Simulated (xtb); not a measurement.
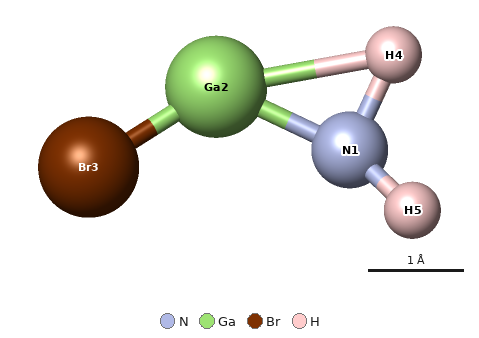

Figure 1. The input geometry (ball-and-stick view, seen at a tilt; atoms are numbered from 1 in the order of the input). Sticks mark near contacts. Bond lengths as drawn: Br–Ga 1.62 Å, Ga–H 1.90 Å, Ga–N 1.56 Å and H–N 1.08 to 1.10 Å.

# Run report: GaNH₂Br, geometry relaxation (part 1 of 5)

- system: GaNH₂Br, multiplicity 2
- method: GFN2-xTB (xtb 6.7.1)

The geometry: force field.

The input (mol.coord):
```
$coord
     -1.090560946522      0.295175220667     -0.435392899114  n
      1.224353556145      0.063872743012      1.366083015492  ga
      2.603475681897     -2.637490752140      1.815081942703  br
     -0.748331545352      2.348173682460     -0.586004071246  h
     -1.894450439937     -0.209003709384     -2.237813676782  h
$end
```

File xcontrol:
```
$chrg 0
$spin 1
$end
```

Hardware: 1 thread of Intel Xeon @ 2.50GHz (Skylake/Cascade Lake), 176 GiB of memory available, shared host.

Command:
```bash
xtb mol.coord -I xcontrol --gfn 2 --json --opt | tee xtb.out
```

Output:
```
* xtb version 6.7.1
   ID    Z sym.   atoms
    1    7 n      1
    2   31 ga     2
    3   35 br     3
    4    1 h      4, 5

           -------------------------------------------------
          |                Calculation Setup                |
           -------------------------------------------------

          program call               : xtb mol.coord -I xcontrol --gfn 2 --json --opt
          coordinate file            : mol.coord
          omp threads                :                     1

           -------------------------------------------------
          |                 G F N 2 - x T B                 |
           -------------------------------------------------

      * Hamiltonian:
        H0-scaling (s, p, d)           1.850000    2.230000    2.230000
        zeta-weighting                 0.500000
      * Dispersion:
        s8                             2.700000
        a1                             0.520000
        a2                             5.000000
        s9                             5.000000
      * Repulsion:
        kExp                           1.500000    1.000000
        rExp                           1.000000
      * Coulomb:
        alpha                          2.000000
        third order                    shell-resolved
        anisotropic                    true
        a3                             3.000000
        a5                             4.000000
        cn-shift                       1.200000
        cn-exp                         4.000000
        max-rad                        5.000000

          ...................................................
          :                      SETUP                      :
          :.................................................:
          :  # basis functions                  26          :
          :  # atomic orbitals                  24          :
          :  # shells                           10          :
          :  # electrons                        17          :
          :  max. iterations                   250          :
          :  Hamiltonian                  GFN2-xTB          :
          :  restarted?                      false          :
          :  GBSA solvation                  false          :
          :  PC potential                    false          :
          :  electronic temp.          300.0000000     K    :
          :  accuracy                    1.0000000          :
          :  -> integral cutoff          0.2500000E+02      :
          :  -> integral neglect         0.1000000E-07      :
          :  -> SCF convergence          0.1000000E-05 Eh   :
          :  -> wf. convergence          0.1000000E-03 e    :
          :  Broyden damping             0.4000000          :
          :  net charge                          0          :
          :  unpaired electrons                  1          :
          ...................................................

 iter      E             dE          RMSdq      gap      omega  full diag
   1     -9.1728681 -0.917287E+01  0.114E+01    4.12       0.0  T
   2     -9.1846601 -0.117919E-01  0.669E+00    4.32       1.0  T
   3     -9.1901335 -0.547341E-02  0.310E+00    4.52       1.0  T
   4     -9.1920825 -0.194903E-02  0.209E+00    4.52       1.0  T
   5     -9.1937694 -0.168690E-02  0.105E+00    4.48       1.0  T
   6     -9.1942935 -0.524158E-03  0.715E-01    4.51       1.0  T
   7     -9.1944259 -0.132313E-03  0.529E-01    4.51       1.0  T
   8     -9.1945057 -0.798665E-04  0.235E-01    4.52       1.0  T
   9     -9.1945319 -0.262040E-04  0.266E-02    4.53       1.7  T
  10     -9.1945320 -0.215674E-07  0.139E-02    4.53       3.2  T
  11     -9.1945321 -0.146070E-06  0.359E-03    4.53      12.5  T
  12     -9.1945321 -0.718845E-08  0.119E-03    4.53      37.7  T
  13     -9.1945321 -0.191456E-09  0.133E-03    4.53      33.5  T
  14     -9.1945321 -0.577419E-09  0.486E-04    4.53      92.0  T
  15     -9.1945321 -0.831157E-10  0.823E-05    4.53     543.4  T

   *** convergence criteria satisfied after 15 iterations ***

         #    Occupation            Energy/Eh            Energy/eV
      -------------------------------------------------------------
         1        2.0000           -0.8981804             -24.4407
       ...           ...                  ...                  ...
         3        2.0000           -0.5767555             -15.6943
         4        2.0000           -0.5316893             -14.4680
         5        2.0000           -0.5112689             -13.9123
         6        2.0000           -0.5060843             -13.7713
         7        2.0000           -0.4715302             -12.8310
         8        2.0000           -0.4164901             -11.3333
         9        1.0000           -0.3200734              -8.7096 (HOMO)
        10                         -0.1536860              -4.1820 (LUMO)
        11                         -0.0878794              -2.3913
        12                         -0.0810826              -2.2064
        13                         -0.0332797              -0.9056
        14                         -0.0154496              -0.4204
       ...                                ...                  ...
        24                          6.9776545             189.8716
      -------------------------------------------------------------
                  HL-Gap            0.1663874 Eh            4.5276 eV
             Fermi-level           -0.3025807 Eh           -8.2336 eV

 SCC (total)                   0 d,  0 h,  0 min,  0.011 sec
 SCC setup                      ...        0 min,  0.000 sec (  1.292%)
 Dispersion                     ...        0 min,  0.000 sec (  0.380%)
 classical contributions        ...        0 min,  0.000 sec (  0.173%)
 integral evaluation            ...        0 min,  0.002 sec ( 15.288%)
 iterations                     ...        0 min,  0.006 sec ( 56.895%)
 molecular gradient             ...        0 min,  0.003 sec ( 24.104%)
 printout                       ...        0 min,  0.000 sec (  1.640%)

         :::::::::::::::::::::::::::::::::::::::::::::::::::::
         ::                     SUMMARY                     ::
         :::::::::::::::::::::::::::::::::::::::::::::::::::::
         :: total energy              -8.608312578431 Eh    ::
         :: gradient norm              2.627569789045 Eh/a0 ::
         :: HOMO-LUMO gap              4.527632201202 eV    ::
         ::.................................................::
         :: SCC energy                -9.194532064622 Eh    ::
         :: -> isotropic ES            0.036366572379 Eh    ::
         :: -> anisotropic ES         -0.002877441246 Eh    ::
         :: -> anisotropic XC         -0.040303165572 Eh    ::
         :: -> dispersion             -0.002531166547 Eh    ::
         :: repulsion energy           0.586219486191 Eh    ::
         :: add. restraining           0.000000000000 Eh    ::
         :: total charge               0.000000000000 e     ::
         :::::::::::::::::::::::::::::::::::::::::::::::::::::

      -----------------------------------------------------------
     |                   =====================                   |
     |                        A N C O P T                        |
     |                   =====================                   |
     |               Approximate Normal Coordinate               |
     |                Rational Function Optimizer                |
      -----------------------------------------------------------
      -----------------------------------------------------------
     |                   =====================                   |
     |                        A N C O P T                        |
     |                   =====================                   |
     |               Approximate Normal Coordinate               |
     |                Rational Function Optimizer                |
      -----------------------------------------------------------

          ...................................................
          :                      SETUP                      :
          :.................................................:
          :   optimization level            normal          :
          :   max. optcycles                   200          :
          :   ANC micro-cycles                  20          :
          :   degrees of freedom                 9          :
          :.................................................:
          :   RF solver                   davidson          :
          :   write xtbopt.log                true          :
          :   linear?                        false          :
          :   energy convergence         0.5000000E-05 Eh   :
          :   grad. convergence          0.1000000E-02 Eh/α :
          :   maxmium RF displ.          1.0000000          :
          :   Hlow (freq-cutoff)         0.1000000E-01      :
          :   Hmax (freq-cutoff)         5.0000000          :
          :   S6 in model hess.         20.0000000          :
          ...................................................

generating ANC from exact Hessian ...
Using Lindh-Hessian (1995)
 Shifting diagonal of input Hessian by    0.0000000000000000
 Lowest  eigenvalues of input Hessian
    0.000000    0.000000    0.000000    0.000000    0.000000    0.000000
    0.025133    0.065519    0.128705    0.182219    0.336233    0.618724
    0.935763    1.467378    2.306913
 Highest eigenvalues
    0.182219    0.336233    0.618724    0.935763    1.467378    2.306913

........................................................................
.............................. CYCLE    1 ..............................
........................................................................

 iter      E             dE          RMSdq      gap      omega  full diag
   1     -9.1945321 -0.919453E+01  0.260E-05    4.53       0.0  T
   2     -9.1945321 -0.509814E-12  0.112E-05    4.53    3998.7  T
   3     -9.1945321 -0.124345E-13  0.656E-06    4.53    6821.4  T
     SCC iter.                  ...        0 min,  0.002 sec
     gradient                   ...        0 min,  0.003 sec
 * total energy  :    -8.6083126 Eh     change       -0.3188561E-11 Eh
   gradient norm :     2.6275696 Eh/α   predicted     0.0000000E+00 (-100.00%)
   displ. norm   :     0.7607502 α      lambda       -0.1985665E+01
   maximum displ.:     0.6655928 α      in ANC's #8, #9, #7, ...

........................................................................
.............................. CYCLE    2 ..............................
........................................................................

 iter      E             dE          RMSdq      gap      omega  full diag
   1     -9.2424105 -0.924241E+01  0.434E+00    5.76       0.0  T
   2     -9.2611340 -0.187235E-01  0.479E+00    5.62       1.0  T
   3     -9.2635379 -0.240392E-02  0.341E+00    5.61       1.0  T
   4     -9.2646187 -0.108085E-02  0.564E-01    5.48       1.0  T
   5     -9.2647470 -0.128288E-03  0.439E-01    5.48       1.0  T
   6     -9.2648029 -0.558542E-04  0.292E-01    5.48       1.0  T
   7     -9.2648519 -0.490260E-04  0.240E-01    5.48       1.0  T
   8     -9.2648706 -0.186515E-04  0.432E-02    5.47       1.0  T
   9     -9.2648721 -0.154428E-05  0.140E-02    5.47       3.2  T
  10     -9.2648721 -0.357043E-07  0.485E-03    5.47       9.2  T
  11     -9.2648721 -0.520637E-08  0.881E-04    5.47      50.8  T
  12     -9.2648721 -0.279783E-09  0.512E-04    5.47      87.4  T
     SCC iter.                  ...        0 min,  0.004 sec
     gradient                   ...        0 min,  0.002 sec
 * total energy  :    -9.1713544 Eh     change       -0.5630419E+00 Eh
   gradient norm :     0.3233725 Eh/α   predicted    -0.1567425E+01 ( 178.39%)
   displ. norm   :     0.2968584 α      lambda       -0.6754266E-01
   maximum displ.:     0.2095076 α      in ANC's #4, #9, #6, ...

........................................................................
.............................. CYCLE    3 ..............................
........................................................................

 iter      E             dE          RMSdq      gap      omega  full diag
   1     -9.2800213 -0.928002E+01  0.127E+00    5.62       0.0  T
   2     -9.2804652 -0.443886E-03  0.111E+00    5.59       1.0  T
   3     -9.2805546 -0.894294E-04  0.591E-01    5.57       1.0  T
   4     -9.2805677 -0.130705E-04  0.119E-01    5.54       1.0  T
   5     -9.2805697 -0.205871E-05  0.606E-02    5.54       1.0  T
   6     -9.2805712 -0.145697E-05  0.530E-02    5.54       1.0  T
   7     -9.2805723 -0.114528E-05  0.170E-02    5.54       2.6  T
   8     -9.2805726 -0.229074E-06  0.748E-03    5.54       6.0  T
   9     -9.2805726 -0.370487E-07  0.170E-03    5.54      26.3  T
  10     -9.2805726 -0.141145E-08  0.970E-04    5.54      46.1  T
  11     -9.2805726 -0.497730E-09  0.392E-04    5.54     114.1  T
     SCC iter.                  ...        0 min,  0.004 sec
     gradient                   ...        0 min,  0.003 sec
 * total energy  :    -9.2178685 Eh     change       -0.4651409E-01 Eh
   gradient norm :     0.1293231 Eh/α   predicted    -0.3674745E-01 ( -21.00%)
   displ. norm   :     0.3433608 α      lambda       -0.2860367E-01
   maximum displ.:     0.2634449 α      in ANC's #4, #2, #9, ...

........................................................................
.............................. CYCLE    4 ..............................
........................................................................
```

Timing: the xtb run behind this (5 atoms in its input) needed 0.27 s on one thread of Intel Xeon Platinum 8259CL (Skylake/Cascade Lake). The machine was shared with other jobs, which can slow a run.
